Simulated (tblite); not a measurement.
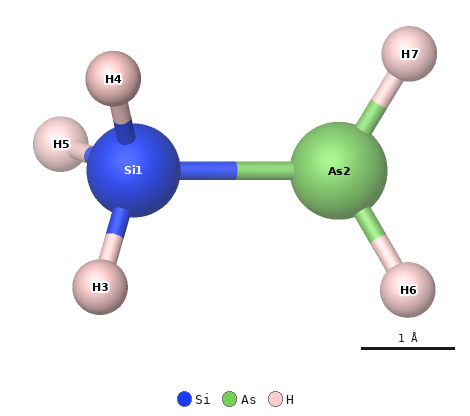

**Figure 1.** The input geometry (ball-and-stick view, seen on its broad side; atoms are numbered from 1 in the order of the input). Bond lengths as drawn: As–H 1.49 to 1.52 Å, As–Si 2.29 Å and H–Si 1.41 to 1.42 Å.

## Run report: SiAsH$_{5}$, geometry relaxation

System: SiAsH$_{5}$.
Method: GFN2-xTB geometry optimisation, gas phase (tblite 0.8.0).

Input:
```
{"job": {"kind": "relax", "xc": "GFN2-xTB", "basis": "xTB"}, "charge": 0, "multiplicity": 1}
Si    -1.368586    -0.724141    -1.205590
As     0.519437     0.422002    -1.794963
H     -1.046098    -2.075582    -0.951741
H     -1.904346    -0.145323    -0.022759
H     -2.324295    -0.653834    -2.242252
H      1.803137    -0.383476    -1.809393
H      0.634352     1.839144    -1.345693
```

The first line tells a small driver script what to run in tblite; the rest is the geometry in Å.

Machine: 1 CPU thread, shared host.

Command:
```bash
OMP_NUM_THREADS=1 python <driver script> task.json out
```

Output:
```
step      E/eV     max force
  0    -179.29118    2.895
  1    -179.52264    2.814
  2    -180.04280    2.017
  3    -180.26379    1.183
  4    -180.33201    1.089
  5    -180.52540    0.683
  6    -180.54123    0.703
  7    -180.58407    0.364
  8    -180.59267    0.280
  9    -180.59776    0.232
 10    -180.60536    0.311
 11    -180.61626    0.444
 12    -180.62899    0.481
 13    -180.64040    0.362
 14    -180.64696    0.153
 15    -180.64933    0.117
 16    -180.65022    0.083
 17    -180.65087    0.079
 18    -180.65151    0.100
 19    -180.65238    0.108
 20    -180.65326    0.101
 21    -180.65378    0.054
 22    -180.65394    0.030
 23    -180.65399    0.027
 24    -180.65405    0.025
 25    -180.65413    0.037
 26    -180.65423    0.047
 27    -180.65433    0.040
 28    -180.65439    0.020
 29    -180.65442    0.016
 30    -180.65444    0.017
 31    -180.65448    0.024
 32    -180.65457    0.039
 33    -180.65482    0.072
 34    -180.65560    0.142
 35    -180.65649    0.319
 36    -180.65852    0.206
 37    -180.66130    0.187
 38    -180.66231    0.340
 39    -180.66621    0.089
 40    -180.66770    0.087
 41    -180.66848    0.180
 42    -180.66907    0.137
 43    -180.66983    0.125
 44    -180.67236    0.106
 45    -180.67470    0.072
 46    -180.67512    0.044
 47    -180.67535    0.064
 48    -180.67557    0.080
 49    -180.67599    0.087
 50    -180.67633    0.052
 51    -180.67644    0.031
 52    -180.67649    0.015
 53    -180.67651    0.015
 54    -180.67654    0.018
 55    -180.67656    0.021
 56    -180.67659    0.015
 57    -180.67661    0.011
 58    -180.67662    0.005
```

Trajectory as extended XYZ (Å, eV, eV/Å), 29 of the 30 frames kept, from step=0 to step=58:
```
7
Properties=species:S:1:pos:R:3:forces:R:3 step=0 energy=-179.29118
Si   -1.3686   -0.7241   -1.2056    1.3260   0.7290   0.7700
As    0.5194    0.4220   -1.7950   -0.5580  -0.0880  -2.8400
H    -1.0461   -2.0756   -0.9517    0.2550  -1.1370   0.1590
H    -1.9043   -0.1453   -0.0228   -0.5800   0.3300   0.8290
H    -2.3243   -0.6538   -2.2423   -0.7530   0.1370  -0.9620
H     1.8031   -0.3835   -1.8094   -0.1850   0.5260   1.0880
H     0.6344    1.8391   -1.3457    0.4940  -0.4970   0.9560
7
Properties=species:S:1:pos:R:3:forces:R:3 step=2 energy=-180.04280
Si   -1.3093   -0.6937   -1.1679   -0.5300  -0.4080   0.0290
As    0.4918    0.4278   -1.9841    0.2770   0.6620  -1.8850
H    -1.0334   -2.1326   -0.9440   -0.0160   0.2800  -0.0040
H    -1.9385   -0.1267    0.0256   -0.0310  -0.0230   0.0650
H    -2.3518   -0.6463   -2.2814    0.5620   0.0330   0.5520
H     1.7899   -0.3503   -1.7368   -0.4430   0.4180   0.8000
H     0.6649    1.8006   -1.2840    0.1820  -0.9620   0.4420
7
Properties=species:S:1:pos:R:3:forces:R:3 step=4 energy=-180.33201
Si   -1.2860   -0.6854   -1.1446   -0.6080  -0.3160  -0.5140
As    0.4863    0.4535   -2.1614    0.4370   0.4340  -0.0130
H    -1.0248   -2.1580   -0.9381   -0.0480   0.6860  -0.0020
H    -1.9590   -0.1164    0.0573    0.3000  -0.1700  -0.3010
H    -2.3513   -0.6401   -2.2876    0.6930  -0.0270   0.8400
H     1.7585   -0.3100   -1.6640   -0.7040   0.4150   0.2090
H     0.6898    1.7353   -1.2339   -0.0700  -1.0230  -0.2190
7
Properties=species:S:1:pos:R:3:forces:R:3 step=6 energy=-180.54123
Si   -1.3043   -0.6925   -1.1721    0.5570   0.4180  -0.0900
As    0.5154    0.4935   -2.2328   -0.3230  -0.2440   0.2170
H    -1.0217   -2.1172   -0.9332    0.0640   0.1270   0.0370
H    -1.9396   -0.1268    0.0443    0.2570  -0.0800  -0.2170
H    -2.3070   -0.6392   -2.2326   -0.2290  -0.0310  -0.0900
H     1.6767   -0.2520   -1.6136   -0.2250   0.0320   0.1000
H     0.6941    1.6130   -1.2326   -0.1020  -0.2230   0.0450
7
Properties=species:S:1:pos:R:3:forces:R:3 step=8 energy=-180.59267
Si   -1.2613   -0.6583   -1.1928   -0.0150  -0.1110  -0.1150
As    0.4931    0.4833   -2.2373   -0.0270  -0.0790  -0.1380
H    -1.0143   -2.0870   -0.9289    0.1360   0.1200  -0.0110
H    -1.9059   -0.1377    0.0177    0.1640   0.1200   0.0380
H    -2.3122   -0.6424   -2.2196   -0.0940   0.0040  -0.0420
H     1.6306   -0.2343   -1.5868   -0.0140  -0.1970   0.0800
H     0.6836    1.5552   -1.2246   -0.1500   0.1440   0.1880
7
Properties=species:S:1:pos:R:3:forces:R:3 step=10 energy=-180.60536
Si   -1.2519   -0.6561   -1.2055   -0.3040  -0.0550  -0.0390
As    0.4857    0.4743   -2.2447    0.2310   0.1700   0.0400
H    -1.0013   -2.0735   -0.9287    0.1460  -0.0200  -0.0080
H    -1.8848   -0.1307    0.0139    0.1810   0.1000  -0.0250
H    -2.3227   -0.6431   -2.2217   -0.0040  -0.0060   0.0360
H     1.6200   -0.2469   -1.5760   -0.0770  -0.1430   0.0190
H     0.6686    1.5547   -1.2096   -0.1730  -0.0450  -0.0240
7
Properties=species:S:1:pos:R:3:forces:R:3 step=12 energy=-180.62899
Si   -1.2567   -0.6561   -1.2387   -0.2240   0.1640   0.0820
As    0.4901    0.4693   -2.2531    0.2970   0.3210   0.2000
H    -0.9596   -2.0440   -0.9288    0.1160  -0.2760  -0.0050
H    -1.8208   -0.1062    0.0025    0.0930   0.0890  -0.0400
H    -2.3470   -0.6453   -2.2230   -0.0680  -0.0360  -0.0090
H     1.5882   -0.2874   -1.5514   -0.1050  -0.0300  -0.0110
H     0.6193    1.5485   -1.1799   -0.1080  -0.2320  -0.2160
7
Properties=species:S:1:pos:R:3:forces:R:3 step=14 energy=-180.64696
Si   -1.2673   -0.6491   -1.2649    0.1140   0.0370   0.0700
As    0.5075    0.4811   -2.2530    0.0700   0.1070   0.0800
H    -0.9179   -2.0286   -0.9300    0.0110  -0.1370  -0.0680
H    -1.7599   -0.0799   -0.0097   -0.0300   0.1090   0.0360
H    -2.3722   -0.6496   -2.2231   -0.1230  -0.0450  -0.0430
H     1.5518   -0.3219   -1.5277   -0.0450   0.0340   0.0180
H     0.5716    1.5268   -1.1640    0.0040  -0.1060  -0.0920
7
Properties=species:S:1:pos:R:3:forces:R:3 step=16 energy=-180.65022
Si   -1.2645   -0.6469   -1.2643    0.0590  -0.0290  -0.0070
As    0.5135    0.4889   -2.2541   -0.0180  -0.0480  -0.0040
H    -0.9135   -2.0338   -0.9336   -0.0140  -0.0200  -0.0800
H    -1.7559   -0.0721   -0.0090   -0.0140   0.0820   0.0080
H    -2.3784   -0.6522   -2.2230   -0.0250  -0.0380   0.0370
H     1.5444   -0.3214   -1.5225   -0.0070   0.0220   0.0180
H     0.5681    1.5164   -1.1660    0.0190   0.0300   0.0280
7
Properties=species:S:1:pos:R:3:forces:R:3 step=18 energy=-180.65151
Si   -1.2602   -0.6480   -1.2628   -0.0670  -0.0110   0.0030
As    0.5144    0.4887   -2.2545   -0.0200  -0.0320  -0.0020
H    -0.9140   -2.0393   -0.9409   -0.0130   0.0090  -0.0610
H    -1.7576   -0.0637   -0.0079    0.0290   0.0240  -0.0640
H    -2.3819   -0.6560   -2.2205    0.0460  -0.0290   0.0840
H     1.5432   -0.3191   -1.5202    0.0130   0.0070   0.0210
H     0.5697    1.5161   -1.1657    0.0130   0.0310   0.0190
7
Properties=species:S:1:pos:R:3:forces:R:3 step=20 energy=-180.65326
Si   -1.2583   -0.6502   -1.2628   -0.0960   0.0180   0.0250
As    0.5146    0.4856   -2.2525   -0.0120   0.0330   0.0040
H    -0.9124   -2.0443   -0.9579   -0.0120   0.0090  -0.0160
H    -1.7515   -0.0463   -0.0133    0.0450  -0.0330  -0.0760
H    -2.3868   -0.6649   -2.2101    0.0340  -0.0130   0.0540
H     1.5395   -0.3187   -1.5133    0.0350  -0.0110   0.0300
H     0.5685    1.5175   -1.1625    0.0060  -0.0030  -0.0210
7
Properties=species:S:1:pos:R:3:forces:R:3 step=22 energy=-180.65394
Si   -1.2607   -0.6504   -1.2632   -0.0020   0.0040  -0.0040
As    0.5141    0.4853   -2.2506    0.0000   0.0180  -0.0020
H    -0.9112   -2.0446   -0.9658   -0.0130   0.0020   0.0030
H    -1.7450   -0.0398   -0.0191    0.0130  -0.0170  -0.0020
H    -2.3888   -0.6693   -2.2036   -0.0240  -0.0050   0.0000
H     1.5384   -0.3201   -1.5086    0.0210  -0.0010   0.0210
H     0.5668    1.5177   -1.1616    0.0050   0.0000  -0.0150
7
Properties=species:S:1:pos:R:3:forces:R:3 step=24 energy=-180.65405
Si   -1.2615   -0.6501   -1.2637    0.0130  -0.0050  -0.0210
As    0.5142    0.4862   -2.2504    0.0140  -0.0130  -0.0030
H    -0.9122   -2.0442   -0.9656   -0.0110   0.0000   0.0000
H    -1.7437   -0.0413   -0.0196    0.0030  -0.0040   0.0180
H    -2.3901   -0.6697   -2.2033   -0.0230  -0.0030  -0.0010
H     1.5399   -0.3202   -1.5073    0.0000   0.0140   0.0080
H     0.5670    1.5180   -1.1626    0.0040   0.0120  -0.0010
7
Properties=species:S:1:pos:R:3:forces:R:3 step=26 energy=-180.65423
Si   -1.2618   -0.6501   -1.2658   -0.0010  -0.0020  -0.0160
As    0.5156    0.4867   -2.2502    0.0300  -0.0370  -0.0010
H    -0.9153   -2.0445   -0.9670   -0.0040  -0.0050  -0.0030
H    -1.7413   -0.0430   -0.0195    0.0020  -0.0020   0.0140
H    -2.3948   -0.6715   -2.2017   -0.0030   0.0040   0.0050
H     1.5428   -0.3185   -1.5036   -0.0220   0.0250  -0.0060
H     0.5685    1.5199   -1.1647   -0.0020   0.0170   0.0070
7
Properties=species:S:1:pos:R:3:forces:R:3 step=30 energy=-180.65444
Si   -1.2623   -0.6501   -1.2693    0.0050  -0.0030   0.0080
As    0.5199    0.4842   -2.2507   -0.0090   0.0030  -0.0010
H    -0.9184   -2.0453   -0.9703    0.0000  -0.0040  -0.0060
H    -1.7361   -0.0441   -0.0194    0.0040  -0.0030   0.0020
H    -2.4007   -0.6733   -2.1983    0.0060   0.0140  -0.0020
H     1.5426   -0.3147   -1.4977    0.0040  -0.0050   0.0130
H     0.5686    1.5221   -1.1666   -0.0090   0.0000  -0.0150
7
Properties=species:S:1:pos:R:3:forces:R:3 step=32 energy=-180.65457
Si   -1.2625   -0.6504   -1.2693    0.0310  -0.0140  -0.0110
As    0.5220    0.4814   -2.2516   -0.0350   0.0170  -0.0010
H    -0.9191   -2.0465   -0.9723   -0.0030   0.0000  -0.0090
H    -1.7321   -0.0464   -0.0186   -0.0060   0.0080   0.0230
H    -2.4012   -0.6696   -2.1974   -0.0020   0.0120  -0.0050
H     1.5410   -0.3131   -1.4928    0.0230  -0.0190   0.0260
H     0.5655    1.5234   -1.1704   -0.0070  -0.0040  -0.0220
7
Properties=species:S:1:pos:R:3:forces:R:3 step=34 energy=-180.65560
Si   -1.2616   -0.6549   -1.2706    0.1040  -0.0490  -0.0840
As    0.5352    0.4600   -2.2565   -0.1000   0.0500   0.0150
H    -0.9302   -2.0598   -0.9939   -0.0150   0.0210  -0.0240
H    -1.7020   -0.0645   -0.0085   -0.0390   0.0440   0.0960
H    -2.4082   -0.6413   -2.1878   -0.0130   0.0050  -0.0060
H     1.5368   -0.2991   -1.4483    0.0670  -0.0460   0.0550
H     0.5437    1.5384   -1.2068   -0.0050  -0.0250  -0.0510
7
Properties=species:S:1:pos:R:3:forces:R:3 step=36 energy=-180.65852
Si   -1.2563   -0.6641   -1.2725    0.1190  -0.0830  -0.1460
As    0.5563    0.4216   -2.2610   -0.1130   0.0690   0.0260
H    -0.9548   -2.0850   -1.0360   -0.0230   0.0510  -0.0420
H    -1.6518   -0.0983    0.0113   -0.0620   0.0690   0.1590
H    -2.4185   -0.5893   -2.1682    0.0000  -0.0050   0.0090
H     1.5315   -0.2703   -1.3672    0.0870  -0.0480   0.0670
H     0.5073    1.5642   -1.2787   -0.0070  -0.0520  -0.0730
7
Properties=species:S:1:pos:R:3:forces:R:3 step=38 energy=-180.66231
Si   -1.2394   -0.6870   -1.2782   -0.0540  -0.1040  -0.1140
As    0.6041    0.3346   -2.2649    0.0730   0.1260   0.3080
H    -1.0196   -2.1426   -1.1392   -0.0380   0.1730  -0.0650
H    -1.5410   -0.1783    0.0595   -0.0420   0.0220   0.0850
H    -2.4378   -0.4699   -2.1160    0.1250  -0.0480   0.0920
H     1.5187   -0.1930   -1.1778   -0.0760   0.0780  -0.1410
H     0.4286    1.6151   -1.4558    0.0110  -0.2470  -0.1650
7
Properties=species:S:1:pos:R:3:forces:R:3 step=40 energy=-180.66770
Si   -1.2385   -0.6857   -1.2749   -0.0630  -0.0120   0.0040
As    0.5919    0.3523   -2.2572    0.0760  -0.0300   0.0200
H    -1.0145   -2.1329   -1.1246   -0.0050   0.0740  -0.0460
H    -1.5711   -0.1653    0.0546   -0.0140  -0.0010   0.0430
H    -2.4262   -0.4901   -2.1222    0.0380  -0.0250   0.0230
H     1.5241   -0.2005   -1.2147    0.0030   0.0250  -0.0290
H     0.4481    1.6011   -1.4335   -0.0340  -0.0300  -0.0140
7
Properties=species:S:1:pos:R:3:forces:R:3 step=42 energy=-180.66907
Si   -1.2338   -0.6928   -1.2732   -0.1110   0.0390   0.0610
As    0.6024    0.3323   -2.2527    0.1260  -0.0480   0.0270
H    -1.0339   -2.1454   -1.1520    0.0040   0.0660  -0.0360
H    -1.5531   -0.1850    0.0688    0.0060  -0.0330  -0.0150
H    -2.4245   -0.4620   -2.1081    0.0430  -0.0310   0.0240
H     1.5241   -0.1787   -1.1744   -0.0320   0.0520  -0.0610
H     0.4324    1.6105   -1.4807   -0.0350  -0.0460   0.0020
7
Properties=species:S:1:pos:R:3:forces:R:3 step=44 energy=-180.67236
Si   -1.2315   -0.6931   -1.2676   -0.0340   0.0870   0.0510
As    0.6193    0.3108   -2.2475    0.0330  -0.0740  -0.0470
H    -1.0521   -2.1457   -1.1805    0.0210  -0.0270  -0.0100
H    -1.5413   -0.2065    0.0840    0.0130  -0.0250  -0.0140
H    -2.4179   -0.4400   -2.0938   -0.0250   0.0010  -0.0210
H     1.5228   -0.1536   -1.1424    0.0150   0.0270   0.0070
H     0.4144    1.6070   -1.5244   -0.0220   0.0120   0.0330
7
Properties=species:S:1:pos:R:3:forces:R:3 step=46 energy=-180.67512
Si   -1.2242   -0.6925   -1.2605   -0.0290   0.0010   0.0040
As    0.6501    0.2667   -2.2413   -0.0090  -0.0100   0.0380
H    -1.0871   -2.1534   -1.2325    0.0240  -0.0210   0.0070
H    -1.5085   -0.2532    0.1121    0.0190  -0.0040  -0.0190
H    -2.4120   -0.3902   -2.0678   -0.0230   0.0260  -0.0130
H     1.5172   -0.1034   -1.0704   -0.0040   0.0400  -0.0170
H     0.3781    1.6048   -1.6119    0.0230  -0.0330  -0.0010
7
Properties=species:S:1:pos:R:3:forces:R:3 step=48 energy=-180.67557
Si   -1.2232   -0.6910   -1.2594   -0.0530  -0.0570  -0.0180
As    0.6565    0.2558   -2.2376   -0.0070  -0.0080   0.0100
H    -1.0954   -2.1548   -1.2418    0.0200   0.0040   0.0020
H    -1.5011   -0.2677    0.1181    0.0120   0.0150  -0.0030
H    -2.4125   -0.3769   -2.0634    0.0060   0.0240   0.0070
H     1.5168   -0.0874   -1.0553    0.0010   0.0280  -0.0020
H     0.3725    1.6008   -1.6329    0.0210  -0.0060   0.0050
7
Properties=species:S:1:pos:R:3:forces:R:3 step=50 energy=-180.67633
Si   -1.2264   -0.6964   -1.2581   -0.0210  -0.0440  -0.0170
As    0.6641    0.2370   -2.2286    0.0150  -0.0130  -0.0160
H    -1.1070   -2.1614   -1.2613    0.0010   0.0120   0.0010
H    -1.4863   -0.2868    0.1267   -0.0030   0.0120   0.0020
H    -2.4137   -0.3511   -2.0538    0.0210   0.0070   0.0200
H     1.5172   -0.0586   -1.0281   -0.0180   0.0110  -0.0030
H     0.3657    1.5962   -1.6691    0.0050   0.0160   0.0130
7
Properties=species:S:1:pos:R:3:forces:R:3 step=52 energy=-180.67649
Si   -1.2275   -0.7001   -1.2577    0.0090   0.0020  -0.0030
As    0.6648    0.2329   -2.2279    0.0120   0.0010  -0.0040
H    -1.1075   -2.1637   -1.2661   -0.0060  -0.0070   0.0060
H    -1.4840   -0.2870    0.1275   -0.0020  -0.0030  -0.0080
H    -2.4123   -0.3456   -2.0508    0.0020   0.0020   0.0090
H     1.5152   -0.0529   -1.0234   -0.0140   0.0010  -0.0030
H     0.3649    1.5952   -1.6741   -0.0010   0.0050   0.0030
7
Properties=species:S:1:pos:R:3:forces:R:3 step=54 energy=-180.67654
Si   -1.2260   -0.7004   -1.2582   -0.0030   0.0020   0.0030
As    0.6659    0.2324   -2.2292    0.0090   0.0110   0.0110
H    -1.1082   -2.1643   -1.2666   -0.0050  -0.0050   0.0060
H    -1.4832   -0.2871    0.1273    0.0040  -0.0060  -0.0140
H    -2.4119   -0.3448   -2.0493    0.0030   0.0010   0.0060
H     1.5128   -0.0519   -1.0217   -0.0080  -0.0010  -0.0060
H     0.3643    1.5948   -1.6746    0.0000  -0.0020  -0.0050
7
Properties=species:S:1:pos:R:3:forces:R:3 step=56 energy=-180.67659
Si   -1.2246   -0.7013   -1.2595   -0.0110  -0.0050   0.0020
As    0.6690    0.2301   -2.2286    0.0010   0.0120   0.0100
H    -1.1113   -2.1660   -1.2688   -0.0030   0.0030   0.0010
H    -1.4793   -0.2909    0.1270    0.0050  -0.0020  -0.0070
H    -2.4123   -0.3403   -2.0457    0.0080  -0.0010   0.0030
H     1.5096   -0.0472   -1.0159    0.0000  -0.0040  -0.0020
H     0.3624    1.5943   -1.6807    0.0000  -0.0030  -0.0070
7
Properties=species:S:1:pos:R:3:forces:R:3 step=58 energy=-180.67662
Si   -1.2243   -0.7024   -1.2599    0.0000  -0.0030   0.0000
As    0.6714    0.2279   -2.2269   -0.0010   0.0020   0.0020
H    -1.1145   -2.1673   -1.2717   -0.0030   0.0030  -0.0020
H    -1.4758   -0.2952    0.1275    0.0020   0.0010   0.0030
H    -2.4117   -0.3353   -2.0429    0.0040  -0.0020  -0.0020
H     1.5083   -0.0430   -1.0103   -0.0010   0.0000  -0.0010
H     0.3602    1.5942   -1.6883    0.0000   0.0000  -0.0010
```

Key numbers:

```json
{"quantity": "outcome", "value": "converged"}
{"quantity": "total energy", "value": "−180.6766 eV"}
{"quantity": "peak memory", "value": "0.18 GiB"}
```

Run time: the GFN2-xTB geometry optimisation behind this (7 atoms in its input) needed 0.25 s on one thread of AMD EPYC 9R45. The machine was shared with other jobs.
